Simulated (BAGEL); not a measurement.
**AlNH4O2 (SMILES [NH2][Al]([OH])[OH]) at HF/6-311+G(d,p) (density fitting with qzvpp-jkfit)**

What is the vertical singlet–triplet gap of AlNH4O2 at HF/6-311+G** (density fitting with qzvpp-jkfit)? 

The calculation is run with BAGEL 1.2.2.

1 further run of the same task is left out (set aside as unsound or not needed).

**1. The molecule**

The species is AlNH4O2 (8 atoms), meant as a singlet with charge 0. SMILES: `[NH2][Al]([OH])[OH]`. The shape is that of a PBE0-D4/def2-TZVP optimisation. This is one conformer, not always the lowest.

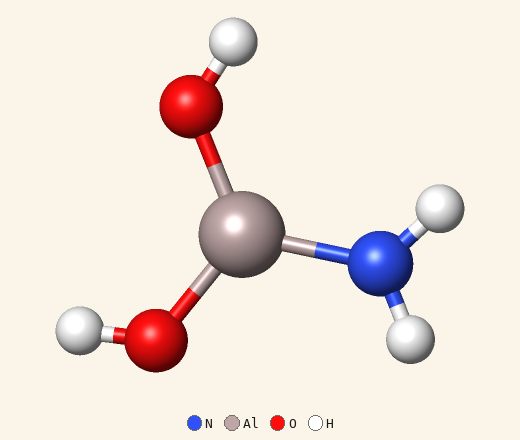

The structure, seen from a chosen angle (nitrogen blue, aluminium light grey, oxygen red, hydrogen white).

**2. The energy at HF/6-311+G(d,p) (density fitting with qzvpp-jkfit)**

job.json reads:

```json
{ "bagel": [

{
  "title": "molecule",
  "basis": "6-311+gss.json",
  "df_basis": "qzvpp-jkfit",
  "angstrom": true,
  "geometry": [
    { "atom": "N", "xyz": [      -0.453400,       1.370900,       0.159000 ] },
    { "atom": "Al", "xyz": [       0.021900,      -0.314300,      -0.015200 ] },
    { "atom": "O", "xyz": [       1.569400,      -0.806100,      -0.500900 ] },
    { "atom": "O", "xyz": [      -1.140100,      -1.496100,       0.324200 ] },
    { "atom": "H", "xyz": [       0.132800,       2.170000,      -0.009000 ] },
    { "atom": "H", "xyz": [      -1.372600,       1.662000,       0.447700 ] },
    { "atom": "H", "xyz": [       2.287000,      -0.213800,      -0.712700 ] },
    { "atom": "H", "xyz": [      -0.952800,      -2.429800,       0.251200 ] }
  ]
},

{ "title": "hf" },

{ "title": "print", "file": "orbitals.molden", "orbitals": true }

]}
```

The basis set 6-311+G** is read from a file made from the Basis Set Exchange's data (not shown).

The run is started by

```console
$ BAGEL_NUM_THREADS=1 BAGEL job.json > job.out
```

The log of the run:

```text
* using 1 threads per process

  ===============================================================
  ===============================================================

  *** Geometry ***

  { "atom" : "N", "xyz" : [     -0.856802,      2.590626,      0.300466 ] },
  { "atom" : "Al", "xyz" : [      0.041385,     -0.593941,     -0.028724 ] },
  { "atom" : "O", "xyz" : [      2.965736,     -1.523308,     -0.946564 ] },
  { "atom" : "O", "xyz" : [     -2.154477,     -2.827219,      0.612649 ] },
  { "atom" : "H", "xyz" : [      0.250956,      4.100706,     -0.017008 ] },
  { "atom" : "H", "xyz" : [     -2.593838,      3.140725,      0.846030 ] },
  { "atom" : "H", "xyz" : [      4.321804,     -0.404023,     -1.346808 ] },
  { "atom" : "H", "xyz" : [     -1.800531,     -4.591657,      0.474699 ] },

  Number of auxiliary basis functions:      431

  Since a DF basis is specified, we compute 2- and 3-index integrals:
    o Being stored without compression. Storage requirement is 0.050 GB

  Number of basis functions:      120
  Number of electrons      :       40

    * METHOD: MOLECULE                             0.19

  *** RHF ***

  === Nuclear Repulsion ===
   161.6987015513

      * DIIS with orbital gradients will be used.

  === RHF iteration (6-311+gss.json) ===
      0       -448.01334954          0.04049003           0.08
      1       -448.36847907          0.02867105           0.08
      2       -448.65038994          0.00161411           0.08
      3       -448.65193567          0.00076723           0.08
      4       -448.65219213          0.00015397           0.08
      5       -448.65220954          0.00003145           0.07
      6       -448.65221072          0.00000669           0.07
      7       -448.65221077          0.00000183           0.08
      8       -448.65221077          0.00000056           0.08
      9       -448.65221077          0.00000024           0.08
     10       -448.65221077          0.00000007           0.08
     11       -448.65221077          0.00000002           0.08
     12       -448.65221077          0.00000001           0.08
    * SCF iteration converged.

    * Permanent dipole moment:
           (   -0.470584,    -0.583592,     0.135601) a.u.

    * METHOD: HF                                   1.19

    * METHOD: PRINT                                0.02

  ===============================================================
```

Run time: 1.6 s. Hardware: 1 thread of Arm Neoverse V2, shared host; peak memory 0.15 GiB.

**3. The triplet, same level**

input.json reads:

```json
{ "bagel": [

{
  "title": "molecule",
  "basis": "6-311+gss.json",
  "df_basis": "qzvpp-jkfit",
  "angstrom": true,
  "geometry": [
    { "atom": "N", "xyz": [   -0.453400,    1.370900,    0.159000 ] },
    { "atom": "Al", "xyz": [    0.021900,   -0.314300,   -0.015200 ] },
    { "atom": "O", "xyz": [    1.569400,   -0.806100,   -0.500900 ] },
    { "atom": "O", "xyz": [   -1.140100,   -1.496100,    0.324200 ] },
    { "atom": "H", "xyz": [    0.132800,    2.170000,   -0.009000 ] },
    { "atom": "H", "xyz": [   -1.372600,    1.662000,    0.447700 ] },
    { "atom": "H", "xyz": [    2.287000,   -0.213800,   -0.712700 ] },
    { "atom": "H", "xyz": [   -0.952800,   -2.429800,    0.251200 ] }
  ]
},
{ "title": "uhf", "nopen": 2 },
{ "title": "print", "file": "orbitals.molden", "orbitals": true }

]}
```

The basis set 6-311+G** is read from a file made from the Basis Set Exchange's data (not shown).

The run is started by

```console
$ BAGEL_NUM_THREADS=1 BAGEL input.json > input.out
```

The log of the run:

```text
* using 1 threads per process

  ===============================================================
  ===============================================================

  *** Geometry ***

  { "atom" : "N", "xyz" : [     -0.856802,      2.590626,      0.300466 ] },
  { "atom" : "Al", "xyz" : [      0.041385,     -0.593941,     -0.028724 ] },
  { "atom" : "O", "xyz" : [      2.965736,     -1.523308,     -0.946564 ] },
  { "atom" : "O", "xyz" : [     -2.154477,     -2.827219,      0.612649 ] },
  { "atom" : "H", "xyz" : [      0.250956,      4.100706,     -0.017008 ] },
  { "atom" : "H", "xyz" : [     -2.593838,      3.140725,      0.846030 ] },
  { "atom" : "H", "xyz" : [      4.321804,     -0.404023,     -1.346808 ] },
  { "atom" : "H", "xyz" : [     -1.800531,     -4.591657,      0.474699 ] },

  Number of auxiliary basis functions:      431

  Since a DF basis is specified, we compute 2- and 3-index integrals:
    o Being stored without compression. Storage requirement is 0.050 GB

  Number of basis functions:      120
  Number of electrons      :       40

    * METHOD: MOLECULE                             0.19

  *** Open-shell HF ***

  === Nuclear Repulsion ===
   161.6987015513

      * DIIS with orbital gradients will be used.

  === UHF iteration (6-311+gss.json) ===
      0       -447.86587991          0.07272572           0.15
      1       -448.14225111          0.06079773           0.15
      2       -448.30501153          0.04326956           0.16
      3       -448.47423647          0.00174143           0.15
      4       -448.47685446          0.00098374           0.15
      5       -448.47770022          0.00052286           0.15
      6       -448.47819505          0.00026884           0.15
      7       -448.47835952          0.00015586           0.15
      8       -448.47839914          0.00007078           0.15
      9       -448.47840815          0.00003085           0.15
     10       -448.47840966          0.00001412           0.15
     11       -448.47841035          0.00000505           0.15
     12       -448.47841043          0.00000255           0.15
     13       -448.47841046          0.00000137           0.15
     14       -448.47841047          0.00000070           0.15
     15       -448.47841047          0.00000037           0.15
     16       -448.47841047          0.00000019           0.15
     17       -448.47841047          0.00000011           0.15
     18       -448.47841047          0.00000005           0.15
     19       -448.47841047          0.00000003           0.15
     20       -448.47841047          0.00000002           0.15
     21       -448.47841047          0.00000001           0.15
     22       -448.47841047          0.00000001           0.16
    * SCF iteration converged.

    * S^2 (UHF) is 2.0079

    * Permanent dipole moment:
           (    0.179832,    -0.485568,    -0.063348) a.u.

    * METHOD: UHF                                  3.69

    * METHOD: PRINT                                0.02

  ===============================================================
```

Wall time 4.2 s (1 thread of Arm Neoverse V2, shared host); peak memory 0.14 GiB.

**4. Outcome**

At HF/6-311+G** (density fitting with qzvpp-jkfit):

| quantity | value |
| --- | --- |
| singlet: total energy | -448.65221 Eh |
| singlet: dipole moment | 1.94 D |
| singlet: HOMO energy | -10.96 eV |
| singlet: LUMO energy | 1.18 eV |
| singlet: HOMO–LUMO gap | 12.13 eV |
| triplet: total energy | -448.47841 Eh |
| triplet: dipole moment | 1.33 D |
| triplet: ⟨S²⟩ | 2.008 |
| vertical energy of the triplet above the singlet | 4.729 eV |

At this shape the triplet lies 4.73 eV (456 kJ/mol) above the singlet.
